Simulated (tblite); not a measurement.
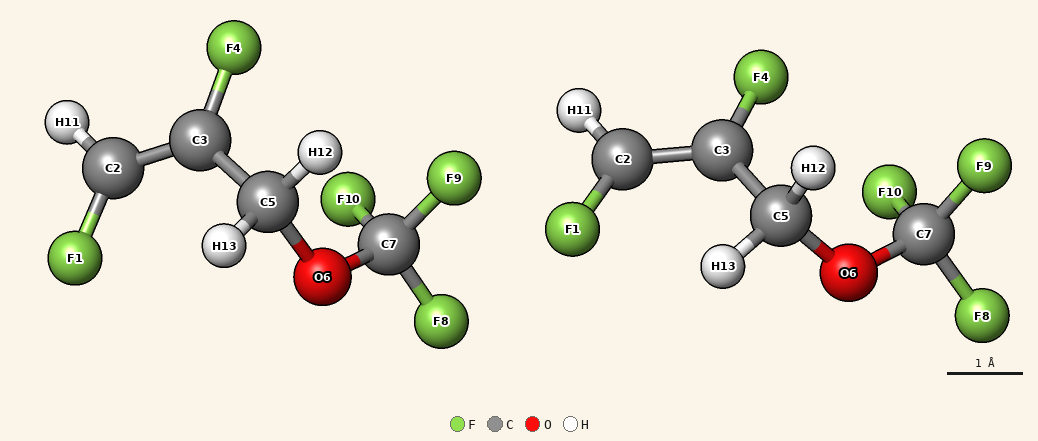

Two geometries of C₄H₃F₅O, drawn at one scale. One is the start of a relaxation, the other its converged end. A ball-and-stick model, seen from a free direction.

The calculation used GFN2-xTB geometry optimisation, gas phase (tblite 0.8.0). 

Which geometry has the lower energy?

The left one is the relaxed one. After 76 geometry steps the energy has fallen by 17.5 kcal/mol. The atom that moves furthest after the best rigid fit is F1 (0.90 Å). Largest moves by element: F 0.90 Å, H 0.56 Å, C 0.32 Å, O 0.14 Å. Some distances before and after: C5–O6 1.342 → 1.439 Å, C7–F8 1.420 → 1.325 Å, C7–F10 1.400 → 1.345 Å, C5–H13 1.135 → 1.091 Å. Among the angles between lasting bonds that change: F4–C3–C5 125.2° → 114.8°, C2–C3–C5 120.0° → 126.9°, C3–C5–H13 104.0° → 110.5°. Among other motions, groups turn about C3–C5 by about 45°.

Cost: the GFN2-xTB geometry optimisation behind this (13 atoms in its input) took 0.32 s on one thread of Intel Xeon 6975P-C, with a peak memory of 0.18 GiB. The host was shared with other jobs, which can slow a run.
